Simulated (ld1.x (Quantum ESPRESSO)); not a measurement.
# A PAW potential for Te, from input to tests

Do these settings give a usable potential? It is generated, then checked for transferability, scattering, ghosts and hardness.

The numbers are computed with ld1.x (Quantum ESPRESSO) 7.5 (PBE, scalar-relativistic, spin-unpolarised reference atom).

**1. Settings**

Typed settings, in words:

```
element                 : tellurium (Te, Z = 52)
type                    : PAW
frozen core             : [Kr]
valence charge          : 16
reference configuration : 4d10 5s2 5p4
partial waves           : 5s (bound): rcut 1.40, rcutus 1.95 bohr; 5s channel at -0.6 Ry: rcut 1.40, rcutus 1.95 bohr; 5p (bound): rcut 1.90, rcutus 2.45 bohr; 5p channel at -0.05 Ry: rcut 1.90, rcutus 2.45 bohr; 4d (bound): rcut 0.70, rcutus 0.95 bohr; 4d channel at -2.15 Ry: rcut 0.70, rcutus 0.95 bohr
local potential         : all-electron potential smoothed inside 1.45 bohr (lloc = -1)
core correction         : Bessel-smoothed model core inside 0.60 bohr
augmentation charge     : PSQ, inside the norm-conserving radii
```

**2. Generating the potential**

File Te.in:

```
 &input
   title='Te', zed=52., rel=1, dft='PBE', iswitch=3,
   config='[Kr] 4d10 5s2 5p4',
   nld=3, rlderiv=2.65, eminld=-5.0, emaxld=5.0, deld=0.02
 /
 &inputp
   pseudotype=3, lpaw=.true., tm=.true., lloc=-1, rcloc=1.45,
   nlcc=.true., new_core_ps=.true., rcore=0.60,
   which_augfun='PSQ', rmatch_augfun_nc=.true.,
   file_pseudopw='Te.UPF', file_wfcaegen='ae.wfc', file_wfcncgen='nc.wfc', file_beta='beta', file_chi='chi', file_wfcusgen='us.wfc'
 /
6
5S  1  0   2.00   0.00  1.40  1.95  0.0
5S  1  0   0.00  -0.60  1.40  1.95  0.0
5P  2  1   4.00   0.00  1.90  2.45  0.0
5P  2  1   0.00  -0.05  1.90  2.45  0.0
4D  3  2  10.00   0.00  0.70  0.95  0.0
4D  3  2   0.00  -2.15  0.70  0.95  0.0
 &test
   configts(1)='4d10 5s2 5p4'
 /
```

Started as:

```bash
ld1.x < Te.in > Te.out
```

The output, Te.out (without the banner and most projector matrices):

```text
     Program LD1 v.7.5
     --------------------------- All-electron run ----------------------------

     Te
     scalar relativistic calculation

     atomic number is 52.00
     dft =PBE   lsd =0 sic =0 latt =0  beta=0.20 tr2=1.0E-14
     Exchange-correlation= PBE
                           (   1   4   3   4   0   0   0)
     mesh =1245 r(mesh) =  99.36066 a.u. xmin = -7.00 dx = 0.01250
     1 Ry =  13.60569312 eV, c = 137.03599908

     n l     nl                  e(Ry)          e(Ha)          e(eV)
     1 0     1S 1( 2.00)     -2324.7109     -1162.3555    -31629.3034
     2 0     2S 1( 2.00)      -356.4935      -178.2468     -4850.3414
     2 1     2P 1( 6.00)      -320.0125      -160.0062     -4353.9918
     3 0     3S 1( 2.00)       -70.9437       -35.4718      -965.2379
     3 1     3P 1( 6.00)       -59.0864       -29.5432      -803.9118
     4 0     4S 1( 2.00)       -12.0823        -6.0411      -164.3877
     4 1     4P 1( 6.00)        -8.4089        -4.2045      -114.4091
     3 2     3D 1(10.00)       -41.1631       -20.5816      -560.0531
     4 2     4D 1(10.00)        -3.0615        -1.5307       -41.6533
     5 0     5S 1( 2.00)        -1.1104        -0.5552       -15.1083
     5 1     5P 1( 4.00)        -0.4375        -0.2188        -5.9531

     final scf error:  2.9E-15 reached in  25 iterations

     Etot =  -13588.969734 Ry,   -6794.484867 Ha, -184887.352059 eV

     Ekin =   14238.138353 Ry,    7119.069177 Ha,  193719.741078 eV
     Encl =  -32872.472217 Ry,  -16436.236108 Ha, -447252.769178 eV
     Eh   =    5396.402958 Ry,    2698.201479 Ha,   73421.802621 eV
     Exc  =    -351.038829 Ry,    -175.519414 Ha,   -4776.126579 eV

     normalization and overlap integrals

     s(1S/1S) =  1.000000  <r> =   0.0278  <r2> =    0.0010  r(max) =   0.0178
     s(2S/2S) =  1.000000  <r> =   0.1198  <r2> =    0.0169  r(max) =   0.1014
     s(2P/2P) =  1.000000  <r> =   0.1048  <r2> =    0.0134  r(max) =   0.0810
     s(3S/3S) =  1.000000  <r> =   0.3221  <r2> =    0.1186  r(max) =   0.2934
     s(3P/3P) =  1.000000  <r> =   0.3202  <r2> =    0.1189  r(max) =   0.2861
     s(4S/4S) =  1.000000  <r> =   0.7646  <r2> =    0.6608  r(max) =   0.7038
     s(4P/4P) =  1.000000  <r> =   0.8211  <r2> =    0.7688  r(max) =   0.7399
     s(3D/3D) =  1.000000  <r> =   0.2968  <r2> =    0.1043  r(max) =   0.2372
     s(4D/4D) =  1.000000  <r> =   0.9718  <r2> =    1.1108  r(max) =   0.8076
     s(5S/5S) =  1.000000  <r> =   2.0856  <r2> =    4.9430  r(max) =   1.7972
     s(5P/5P) =  1.000000  <r> =   2.6718  <r2> =    8.2888  r(max) =   2.1679

     ------------------------ End of All-electron run ------------------------

     --------------------- Generating PAW atomic setup --------------------

      Generating local potential from pseudized AE potential:
      Matching radius rcloc =   1.4500

      Local pseudo, rcloc= 1.453 Estimated cut-off energy=    11.86 Ry

      Computing core charge for nlcc:

       r > 0.61 : true rho core
      Core charge pseudized with two Bessel functions
      Integrated core pseudo-charge :  14.33
      Wfc-us  5S rcutus= 1.962  Estimated cut-off energy=    11.98 Ry
      Wfc-us  5S rcutus= 1.962  Estimated cut-off energy=    12.83 Ry
      Wfc-us  5P rcutus= 2.457  Estimated cut-off energy=    12.72 Ry
      Wfc-us  5P rcutus= 2.457  Estimated cut-off energy=    13.53 Ry
      Wfc-us  4D rcutus= 0.950  Estimated cut-off energy=   125.77 Ry
      Wfc-us  4D rcutus= 0.950  Estimated cut-off energy=   127.88 Ry

     Required augmentation: PSQ   radius:    2.450000

     Q pseudized with Bessel functions
     Expected ecutrho=     781.6396 due to l1=  2   l2=  2

     Estimated PAW energy = -511.981230 Ryd

     The PAW screened D coefficients
     3.32358     2.54543     0.00000     0.00000     0.00000     0.00000
     2.54543     1.95036     0.00000     0.00000     0.00000     0.00000
     0.00000     0.00000     1.16105     0.90793     0.00000     0.00000
     0.00000     0.00000     0.90793     0.71101     0.00000     0.00000
     0.00000     0.00000     0.00000     0.00000    -3.85406    -2.66505
     0.00000     0.00000     0.00000     0.00000    -2.66505    -1.84391

     The PAW descreened D coefficients (US)
     1.97801     1.48183     0.00000     0.00000     0.00000     0.00000
     1.48183     1.11040     0.00000     0.00000     0.00000     0.00000
     0.00000     0.00000     0.51290     0.37508     0.00000     0.00000
     0.00000     0.00000     0.37508     0.27288     0.00000     0.00000
     0.00000     0.00000     0.00000     0.00000    -4.08866    -2.81779
     0.00000     0.00000     0.00000     0.00000    -2.81779    -1.94274

     ------------------- End of pseudopotential generation -------------------

     [... the all-electron block is printed once more ...]


     Computing logarithmic derivative in   2.66453
     Computing logarithmic derivative in   2.66453
     Computing the partial wave expansion
     R is outside the sphere for l=    0 j= 0.00
     R is outside the sphere for l=    0 j= 0.00
     R is outside the sphere for l=    1 j= 0.00
     R is outside the sphere for l=    1 j= 0.00
     R is outside the sphere for l=    2 j= 0.00
     R is outside the sphere for l=    2 j= 0.00

     ---------------------- Testing the pseudopotential ----------------------

     Te
     scalar relativistic calculation

     atomic number is 52.00   valence charge is 16.00
     dft = SLA  PW   PBX  PBC   lsd =0 sic =0 latt =0  beta=0.20 tr2=1.0E-14
     mesh =1245 r(mesh) =  99.36066 xmin = -7.00 dx = 0.01250

     n l     nl             e AE (Ry)        e PS (Ry)    De AE-PS (Ry)
     3 2     4D   1(10.00)       -3.06146       -3.06148        0.00002
     1 0     5S   1( 2.00)       -1.11044       -1.11044        0.00001
     2 1     5P   1( 4.00)       -0.43754       -0.43755        0.00000

     eps = 4.1E-15  iter =  4

     Etot =  -13588.969734 Ry,   -6794.484867 Ha, -184887.352059 eV
     Etotps =  -511.981322 Ry,    -255.990661 Ha,   -6965.860746 eV

     Ekin =     335.539975 Ry,     167.769988 Ha,    4565.253933 eV
     Encl =    -658.717471 Ry,    -329.358735 Ha,   -8962.307765 eV
     Ehrt =     162.234969 Ry,      81.117484 Ha,    2207.319202 eV
     Ecxc =    -351.038795 Ry,    -175.519397 Ha,   -4776.126116 eV
     (Ecc =     -37.917003 Ry,     -18.958502 Ha,    -515.887110 eV)

     ---------------------- End of pseudopotential test ----------------------
```

Wall time 1.6 s (1 thread of Neoverse-V2, shared host). This counts the later configuration tests of the new file too.

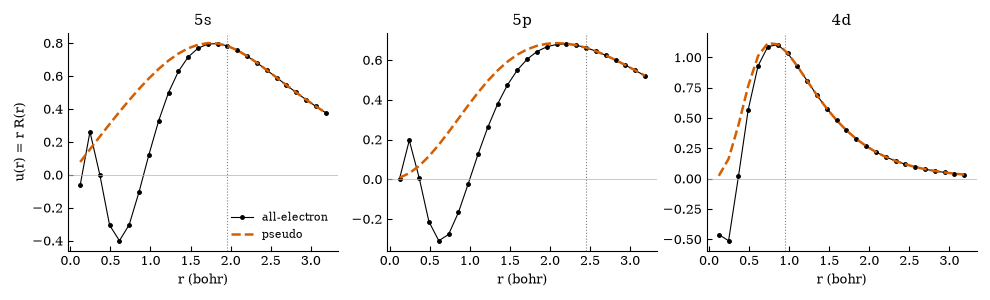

Bound waves of the atom and their pseudo partners (5s, 5p, 4d), with the matching radii dotted. The curves join 26 sampled radii, too few to resolve the innermost nodes.

**3. Transferability test**

File Te.test.in:

```
 &input
   title='Te', zed=52., rel=1, dft='PBE', iswitch=2,
   config='[Kr] 4d10 5s2 5p4'
 /
 &test
   file_pseudo='Te.UPF', nconf=8,
   configts(1)='4d10 5s2 5p4',
   configts(2)='4d10 5s2 5p3',
   configts(3)='4d10 5s2 5p2',
   configts(4)='4d10 5s2 5p1',
   configts(5)='4d10 5s0 5p6',
   configts(6)='4d10 5s1 5p5',
   configts(7)='4d10 5s1 5p4',
   configts(8)='4d9 5s2 5p4'
 /
```

Started as:

```bash
ld1.x < Te.test.in > Te.test.out
```

Te.test.out, the pseudopotential blocks:

```text
     ---------------------- Testing the pseudopotential ----------------------

     Te
     scalar relativistic calculation

     atomic number is 52.00   valence charge is 16.00
     dft =SLA  PW   PBX  PBC   lsd =0 sic =0 latt =0  beta=0.20 tr2=1.0E-14
     mesh =1245 r(mesh) =  99.36066 xmin = -7.00 dx = 0.01250

     n l     nl             e AE (Ry)        e PS (Ry)    De AE-PS (Ry)
     3 2     4D   1(10.00)       -3.06146       -3.06148        0.00002
     1 0     5S   1( 2.00)       -1.11044       -1.11044        0.00001
     2 1     5P   1( 4.00)       -0.43754       -0.43755        0.00000

     eps = 3.9E-15  iter =  4

     Etot =  -13588.969734 Ry,   -6794.484867 Ha, -184887.352059 eV
     Etotps =  -511.981322 Ry,    -255.990661 Ha,   -6965.860746 eV

     Ekin =     335.539975 Ry,     167.769988 Ha,    4565.253933 eV
     Encl =    -658.717471 Ry,    -329.358736 Ha,   -8962.307765 eV
     Ehrt =     162.234969 Ry,      81.117484 Ha,    2207.319202 eV
     Ecxc =    -351.038795 Ry,    -175.519397 Ha,   -4776.126116 eV
     (Ecc =     -37.917003 Ry,     -18.958502 Ha,    -515.887110 eV)

     ---------------------- End of pseudopotential test ----------------------

     ---------------------- Testing the pseudopotential ----------------------

     Te
     [...]
     n l     nl             e AE (Ry)        e PS (Ry)    De AE-PS (Ry)
     3 2     4D   1(10.00)       -3.72467       -3.72491        0.00023
     1 0     5S   1( 2.00)       -1.72300       -1.72302        0.00002
     2 1     5P   1( 3.00)       -1.00564       -1.00565        0.00000

     eps = 4.3E-15  iter = 13

     Etot =  -13588.254684 Ry,   -6794.127342 Ha, -184877.623306 eV
     Etotps =  -511.266096 Ry,    -255.633048 Ha,   -6956.129607 eV
     dEtot_ae =       0.715050 Ry
     dEtot_ps =       0.715226 Ry,   Delta E=      -0.000175 Ry

     [...]
     ---------------------- End of pseudopotential test ----------------------

     ---------------------- Testing the pseudopotential ----------------------

     Te
     [...]
     n l     nl             e AE (Ry)        e PS (Ry)    De AE-PS (Ry)
     3 2     4D   1(10.00)       -4.48250       -4.48312        0.00063
     1 0     5S   1( 2.00)       -2.40445       -2.40451        0.00006
     2 1     5P   1( 2.00)       -1.63930       -1.63935        0.00005

     eps = 8.2E-15  iter = 20

     Etot =  -13586.937253 Ry,   -6793.468626 Ha, -184859.698745 eV
     Etotps =  -509.948308 Ry,    -254.974154 Ha,   -6938.200193 eV
     dEtot_ae =       2.032481 Ry
     dEtot_ps =       2.033013 Ry,   Delta E=      -0.000532 Ry

     [...]
     ---------------------- End of pseudopotential test ----------------------

     ---------------------- Testing the pseudopotential ----------------------

     Te
     [...]
     n l     nl             e AE (Ry)        e PS (Ry)    De AE-PS (Ry)
     3 2     4D   1(10.00)       -5.31680       -5.31856        0.00176
     1 0     5S   1( 2.00)       -3.13782       -3.13809        0.00028
     2 1     5P   1( 1.00)       -2.32305       -2.32331        0.00027

     eps = 2.7E-15  iter = 14

     Etot =  -13584.960316 Ry,   -6792.480158 Ha, -184832.801151 eV
     Etotps =  -507.970729 Ry,    -253.985364 Ha,   -6911.293852 eV
     dEtot_ae =       4.009418 Ry
     dEtot_ps =       4.010593 Ry,   Delta E=      -0.001175 Ry

     [...]
     ---------------------- End of pseudopotential test ----------------------

     ---------------------- Testing the pseudopotential ----------------------

     Te
     [...]
     n l     nl             e AE (Ry)        e PS (Ry)    De AE-PS (Ry)
     3 2     4D   1(10.00)       -3.25492       -3.24893       -0.00598  !
     1 0     5S   1( 0.00)       -1.21726       -1.21627       -0.00099
     2 1     5P   1( 6.00)       -0.51619       -0.51614       -0.00005

     eps = 8.0E-15  iter = 16

     Etot =  -13587.595200 Ry,   -6793.797600 Ha, -184868.650577 eV
     Etotps =  -510.607273 Ry,    -255.303636 Ha,   -6947.165858 eV
     dEtot_ae =       1.374534 Ry
     dEtot_ps =       1.374049 Ry,   Delta E=       0.000485 Ry

     [...]
     ---------------------- End of pseudopotential test ----------------------

     ---------------------- Testing the pseudopotential ----------------------

     Te
     [...]
     n l     nl             e AE (Ry)        e PS (Ry)    De AE-PS (Ry)
     3 2     4D   1(10.00)       -3.16026       -3.15857       -0.00170
     1 0     5S   1( 1.00)       -1.16552       -1.16528       -0.00025
     2 1     5P   1( 5.00)       -0.47804       -0.47804        0.00001

     eps = 6.1E-15  iter =  9

     Etot =  -13588.289507 Ry,   -6794.144754 Ha, -184878.097105 eV
     Etotps =  -511.301106 Ry,    -255.650553 Ha,   -6956.605938 eV
     dEtot_ae =       0.680227 Ry
     dEtot_ps =       0.680216 Ry,   Delta E=       0.000011 Ry

     [...]
     ---------------------- End of pseudopotential test ----------------------

     ---------------------- Testing the pseudopotential ----------------------

     Te
     [...]
     n l     nl             e AE (Ry)        e PS (Ry)    De AE-PS (Ry)
     3 2     4D   1(10.00)       -3.82493       -3.82330       -0.00163
     1 0     5S   1( 1.00)       -1.78038       -1.78007       -0.00031
     2 1     5P   1( 4.00)       -1.05093       -1.05092       -0.00002

     eps = 3.4E-15  iter = 13

     Etot =  -13587.531278 Ry,   -6793.765639 Ha, -184867.780870 eV
     Etotps =  -510.542702 Ry,    -255.271351 Ha,   -6946.287324 eV
     dEtot_ae =       1.438456 Ry
     dEtot_ps =       1.438620 Ry,   Delta E=      -0.000164 Ry

     [...]
     ---------------------- End of pseudopotential test ----------------------

     ---------------------- Testing the pseudopotential ----------------------

     Te
     [...]
     n l     nl             e AE (Ry)        e PS (Ry)    De AE-PS (Ry)
     3 2     4D   1( 9.00)       -4.20658       -4.17186       -0.03472  !
     1 0     5S   1( 2.00)       -1.88482       -1.87497       -0.00985  !
     2 1     5P   1( 4.00)       -1.11336       -1.11391        0.00055

     eps = 6.0E-15  iter = 13

     Etot =  -13585.349634 Ry,   -6792.674817 Ha, -184838.098092 eV
     Etotps =  -508.369293 Ry,    -254.184646 Ha,   -6916.716587 eV
     dEtot_ae =       3.620100 Ry
     dEtot_ps =       3.612029 Ry,   Delta E=       0.008071 Ry

     [...]
     ---------------------- End of pseudopotential test ----------------------
```

Excitation and ionisation energies from 4d10 5s2 5p4, with the error of the potential.

```tsv
valence configuration	charge	ΔE all-electron (eV)	error AE − PS (meV)
4d10 5s2 5p3	+1	9.729	-2.4
4d10 5s2 5p2	+2	27.653	-7.2
4d10 5s2 5p1	+3	54.551	-16
4d10 5s0 5p6	0	18.701	+6.6
4d10 5s1 5p5	0	9.255	+0.1
4d10 5s1 5p4	+1	19.571	-2.2
4d9 5s2 5p4	+1	49.254	+110
```

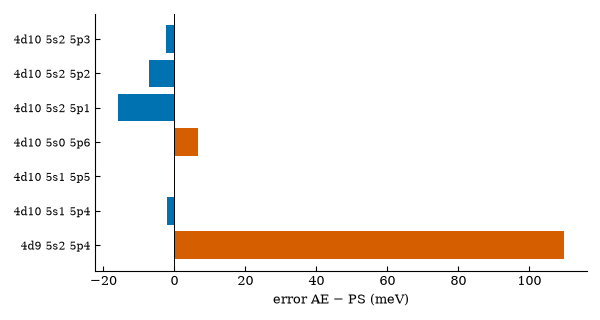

Error of the potential in each test configuration.

**4. Logarithmic derivatives**

Taken from the files of the generation run. The phase is arctan(r·u′/u) with u = r·R, unwrapped, with energies in Ry. A pole is an energy at which the radial function vanishes at the test radius. The pseudo phase is shifted by a multiple of π to meet the all-electron one at the reference energy. Levels narrower than the energy grid can be missing from the poles. The last column is the largest difference on the grid between −1 and +1 Ry.

| channel | radius (bohr) | reference (Ry) | poles AE | poles PS | window around the reference with phases within 0.05 rad (Ry) | largest difference near zero (rad) |
| --- | --- | --- | --- | --- | --- | --- |
| s | 2.67 | -1.11 | -0.21 | -0.21 | the whole range | 0.000 |
| p | 2.67 | -0.44 | 1.05 | 1.04, 1.94 | below 1.8 | 0.001 |
| d | 2.67 | -3.06 | -3.04, 3.25 | -3.04, 3.25 | the whole range | 0.002 |

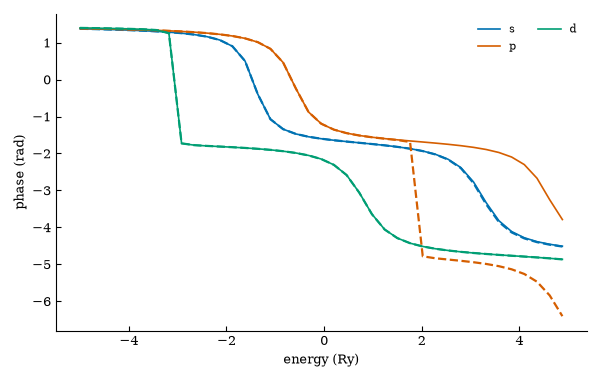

All-electron (solid) and pseudo (dashed) phases against energy.

**5. Plane-wave convergence, by spherical Bessel functions**

This step uses the generator's waves and projectors in a separate script. Basis: spherical Bessel functions vanishing at 20 bohr, q² up to the cutoff; potential fixed at the reference.

All-electron valence levels (Ry): 5s -1.1104, 5p -0.4375, 4d -3.0615. The lowest levels of each channel (Ry) by cutoff; the last column sums, over occupied levels, occupation times the distance from the level at 400 Ry. A positive value at high cutoff is not a bound level.

```csv
cutoff (Ry),s #1,s #2,p #1,d #1,f #1,Σ f·Δε (mRy)
8,-1.1083,-0.0368,-0.4359,-0.1094,0.1128,29533.5
25,-4.1117,-1.1104,-0.4375,-1.3285,0.1128,17331.5
50,-6.0001,-1.1105,-0.4376,-2.6307,0.1128,4308.8
100,-6.0491,-1.1105,-0.4376,-3.0527,0.1128,89.6
140,-6.0492,-1.1105,-0.4376,-3.0607,0.1128,9.2
180,-6.0492,-1.1105,-0.4376,-3.0612,0.1128,4.5
300,-6.0492,-1.1105,-0.4376,-3.0616,0.1128,0.4
400,-6.0492,-1.1105,-0.4376,-3.0616,0.1128,0.0
```

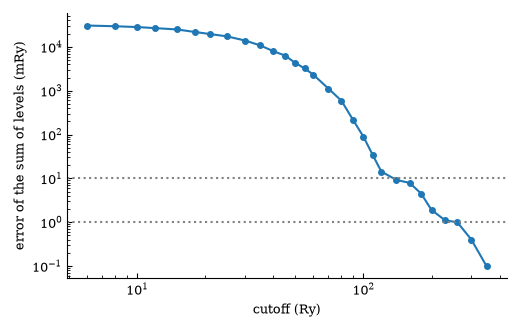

Occupation-weighted error of the valence levels against the cutoff; the dotted lines mark 10 and 1 mRy.

The sum stays within 10 mRy from 140 Ry and within 1 mRy from 300 Ry. The sum leaves out empty levels, which can need more. Ghost test: ghost state, bound below the all-electron valence or empty levels of the same l: s at -82.3 eV.

**6. Summary of results**

```
                                                quantity                      value
               cutoffs for 10 and 1 mRy, occupied levels          140 Ry and 300 Ry
                                            bound ghosts             s at -82.30 eV
                            largest test error (AE − PS)  +110 meV, for 4d9 5s2 5p4
largest phase difference near zero energy, channels read                  0.002 rad
         lowest eigenvalue of the overlap (Bessel basis)                  0.295 (s)
               density cutoff estimated by the generator                     782 Ry
```

**Reading.** It has a bound ghost (s), a state that the atom doesn't have, and that rules the file out. The worst unpolarised test, 4d9 5s2 5p4, is off by 110 meV on 49.3 eV; by total energies transferability rates as fair for so large an energy. That test lies far up in energy; among those under 40 eV, nearer to bonding, the largest error is 7.2 meV. The potential is very hard: the looser tolerance needs 140 Ry. The slowest occupied level is 4d: taken alone it needs 140 Ry to come within 1 mRy, against 10 Ry for 5s. Near zero energy the phases of the channels with partial waves agree within 0.002 rad. The pseudo curves have a pole with no partner nearby in the atom's: p at 1.94 Ry. At positive energy that is a spurious or a displaced resonance. These are tests on the free atom; a crystal test is still owed.
